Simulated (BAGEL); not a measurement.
# CH4Se (SMILES C[SeH]), step by step

Aim: the energy (singlet CH4Se, HF/3-21G), then the energy (triplet CH4Se, CASSCF(4,4)/3-21G) of CH4Se and its partners. 

The results are computed with BAGEL 1.2.2.

## (1) The system as given

CH4Se: 6 atoms, total charge 0, spin state singlet. As SMILES, `C[SeH]`. The shape is that of a PBE0-D4/def2-TZVP optimisation.

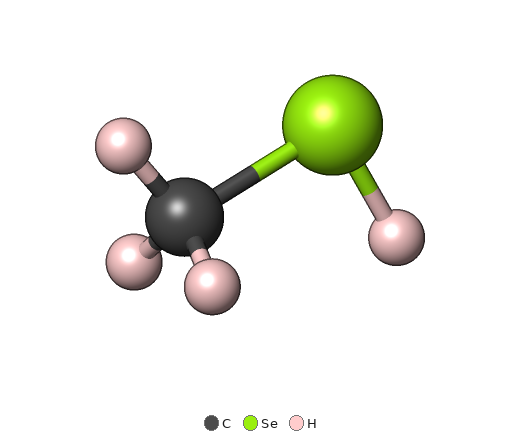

The structure, seen from a chosen angle (carbon dark grey, selenium green, hydrogen pink).

## (2) A single-point energy at HF/3-21G (DKH2, density fitting with qzvpp-jkfit) (run 1)

Input file job.json:

```json
{ "bagel": [

{
  "title": "molecule",
  "basis": "3-21g",
  "df_basis": "qzvpp-jkfit",
  "angstrom": false,
  "dkh": true,
  "finite_nucleus": true,
  "geometry": [
    { "atom": "C", "xyz": [ -0.25397919, -0.66801819, -0.74417415 ] },
    { "atom": "Se", "xyz": [  1.61439303,  0.48528167,  2.21230237 ] },
    { "atom": "H", "xyz": [ -2.26370292, -0.78083483, -0.33032413 ] },
    { "atom": "H", "xyz": [  0.46090420, -2.55113027, -1.16633896 ] },
    { "atom": "H", "xyz": [  0.09694295,  0.56767373, -2.34836266 ] },
    { "atom": "H", "xyz": [  0.34544194,  2.94721686,  2.37689752 ] }
  ]
},
{
  "title": "hf"
},
{
  "title": "print",
  "file": "orbitals.molden",
  "orbitals": true
}

]}
```

Started as:

```console
$ BAGEL_NUM_THREADS=1 BAGEL job.json > job.out
```

What it wrote:

```text
* using 1 threads per process

  ===============================================================
  ===============================================================

  *** Geometry ***

  { "atom" : "C", "xyz" : [     -0.253979,     -0.668018,     -0.744174 ] },
  { "atom" : "Se", "xyz" : [      1.614393,      0.485282,      2.212302 ] },
  { "atom" : "H", "xyz" : [     -2.263703,     -0.780835,     -0.330324 ] },
  { "atom" : "H", "xyz" : [      0.460904,     -2.551130,     -1.166339 ] },
  { "atom" : "H", "xyz" : [      0.096943,      0.567674,     -2.348363 ] },
  { "atom" : "H", "xyz" : [      0.345442,      2.947217,      2.376898 ] },

  Number of auxiliary basis functions:      413

  Since a DF basis is specified, we compute 2- and 3-index integrals:
    o Being stored without compression. Storage requirement is 0.005 GB

  Number of basis functions:       39
  Number of electrons      :       44

    * METHOD: MOLECULE                             0.11

  *** RHF ***

  === Nuclear Repulsion ===
   100.4727446728

      * DIIS with orbital gradients will be used.

  === RHF iteration (3-21g) ===
      0      -2406.27357493          0.01263012           0.02
      1      -2406.29649842          0.00289275           0.02
      2      -2406.29791758          0.00124653           0.02
      3      -2406.29811387          0.00009775           0.02
      4      -2406.29811795          0.00002278           0.02
      5      -2406.29811821          0.00000471           0.02
      6      -2406.29811822          0.00000101           0.02
      7      -2406.29811822          0.00000012           0.02
      8      -2406.29811822          0.00000003           0.02
      9      -2406.29811822          0.00000001           0.02
     10      -2406.29811822          0.00000000           0.02
    * SCF iteration converged.

    * Permanent dipole moment:
           (    0.395014,    -0.065353,     0.418023) a.u.

    * METHOD: HF                                   0.37

    * METHOD: PRINT                                0.00

  ===============================================================
```

It took 0.64 s on 1 thread of Arm Neoverse V2, shared host; peak memory 0.25 GiB.

## (3) The triplet: a single-point energy at CASSCF(4,4)/3-21G (DKH2, density fitting with qzvpp-jkfit, 2 states averaged) (run 2)

Input file casscf.json:

```json
{ "bagel" : [

{
  "title" : "molecule",
  "basis" : "3-21g",
  "df_basis" : "qzvpp-jkfit",
  "dkh" : true,
  "finite_nucleus" : true,
  "geometry" : [
    { "atom" : "C", "xyz" : [ -0.25397919, -0.66801819, -0.74417415 ] },
    { "atom" : "Se", "xyz" : [  1.61439303,  0.48528167,  2.21230237 ] },
    { "atom" : "H", "xyz" : [ -2.26370292, -0.78083483, -0.33032413 ] },
    { "atom" : "H", "xyz" : [  0.46090420, -2.55113027, -1.16633896 ] },
    { "atom" : "H", "xyz" : [  0.09694295,  0.56767373, -2.34836266 ] },
    { "atom" : "H", "xyz" : [  0.34544194,  2.94721686,  2.37689752 ] }
  ]
},
{ "title" : "hf" },
{
  "title" : "casscf",
  "nstate" : 2,
  "nact" : 4,
  "nclosed" : 20,
  "nspin" : 2,
  "active" : [19, 22, 23, 27],
  "thresh" : 1.0e-6,
  "maxiter" : 200,
  "natocc" : true
},
{ "title" : "print", "file" : "orbitals.molden", "orbitals" : true }

]}
```

Started as:

```console
$ BAGEL_NUM_THREADS=1 BAGEL casscf.json > casscf.out
```

What it wrote:

```text
* using 1 threads per process

  ===============================================================
  ===============================================================

  *** Geometry ***

  { "atom" : "C", "xyz" : [     -0.253979,     -0.668018,     -0.744174 ] },
  { "atom" : "Se", "xyz" : [      1.614393,      0.485282,      2.212302 ] },
  { "atom" : "H", "xyz" : [     -2.263703,     -0.780835,     -0.330324 ] },
  { "atom" : "H", "xyz" : [      0.460904,     -2.551130,     -1.166339 ] },
  { "atom" : "H", "xyz" : [      0.096943,      0.567674,     -2.348363 ] },
  { "atom" : "H", "xyz" : [      0.345442,      2.947217,      2.376898 ] },

  Number of auxiliary basis functions:      413

  Since a DF basis is specified, we compute 2- and 3-index integrals:
    o Being stored without compression. Storage requirement is 0.005 GB

[... 18 lines left out ...]
    * SCF iteration converged.
[... 1 line left out ...]
    * Permanent dipole moment:
[... 19 lines left out ...]
  === CASSCF iteration (3-21g) ===

    * Using the second-order algorithm

      0  0     -2406.10478186     1.68e-02      0.02
      0  1     -2405.86125028     0.00e+00      0.02

[... 136 lines of this table left out ...]
     46  1     -2406.08101397     0.00e+00      0.11

    * Second-order optimization converged. *

     guess   0:   closed 1...                 open .11.
     guess   1:   closed 1...                 open .1.1

  === FCI iteration ===

      0  0     -2406.11239427     1.99e-02      0.00
      0  1     -2406.06959762     2.23e-02      0.00

[... 10 lines of this table left out ...]
      4  1 *   -2406.08101397     3.87e-09      0.00

     * ci vector, state   0, <S^2> = 2.0000
       2a.a    -0.7491548116
       2aa.     0.6508041633
       .a2a    -0.0822486690
       aaba    -0.0727621894

     * ci vector, state   1, <S^2> = 2.0000
       2aa.     0.7519055737
       2a.a     0.6447816114
       aa2.    -0.0946758031
       .a2a     0.0781342483

    * METHOD: CASSCF                               5.74

    * METHOD: PRINT                                0.00

  ===============================================================
```

It took 6.6 s on 1 thread of Arm Neoverse V2, shared host; peak memory 0.25 GiB.

## (4) Outcome

| quantity | value |
| --- | --- |
| run 1, HF/3-21G: total energy | -2406.29812 Eh |
| run 1, HF/3-21G: dipole moment | 1.47 D |
| run 1, HF/3-21G: HOMO energy | -9.01 eV |
| run 1, HF/3-21G: LUMO energy | 4.51 eV |
| run 1, HF/3-21G: HOMO–LUMO gap | 13.52 eV |
| triplet: energy of the lowest of 2 roots | -2406.12205 Eh |
| triplet: lowest excitation energy within this active space | 1.12 eV |

In words: The basis (run 1, HF/3-21G) was contracted for non-relativistic atoms, which limits what the relativistic Hamiltonian can do in the core. The basis (triplet) was contracted for non-relativistic atoms, which limits what the relativistic Hamiltonian can do in the core.
